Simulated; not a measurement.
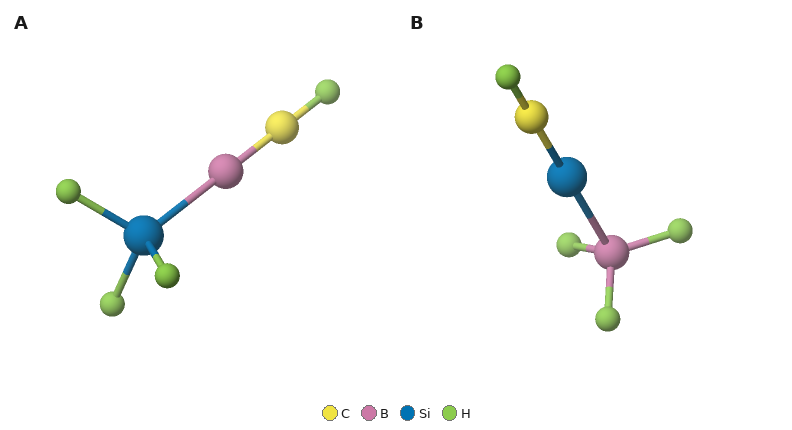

2 stationary structures of one formula. State: charge −1, singlet. Geometries: PBE0-D4/def2-TZVPD. Electronic energies: RHF-CCSD(T) (frozen core)/def2-TZVPPD, without zero-point energy. No frequency run is at hand to confirm each as a minimum. Each is one conformer, not always the lowest.

Which structure is the most stable?

A is lowest (C3v); B lies 0.427 eV above it (C3v).

Give E(B) − E(A) in eV at these levels too: PBE0-D4/def2-TZVPPD; PBE-D4/def2-TZVPPD; RHF-CCSD(T) (frozen core)/def2-TZVPPD; r2SCAN-D4/def2-TZVPPD; B3LYP-D4/def2-TZVPPD; ωB97M-V/def2-TZVPPD; PBE0-D4/def2-TZVPD.

```
                                level  E(B) − E(A) (eV)
                  PBE0-D4/def2-TZVPPD            +0.384
                   PBE-D4/def2-TZVPPD            +0.301
RHF-CCSD(T) (frozen core)/def2-TZVPPD            +0.427
                r2SCAN-D4/def2-TZVPPD            +0.399
                 B3LYP-D4/def2-TZVPPD            +0.484
                  ωB97M-V/def2-TZVPPD            +0.394
                   PBE0-D4/def2-TZVPD            +0.393
```

Time and hardware: 14 timed runs behind this (inputs of 7 atoms) took 1.5 to 23 s of wall time each (median 3 s), on 2 threads of Arm Neoverse V2. Of these: PBE-D4/def2-TZVPPD (2 runs), 1.5 to 1.6 s each; CCSD(T)/def2-TZVPPD (2 runs), 23 s each. Each time covers all that its run computed. The hosts were shared, so the times are rough. The program was a development build.
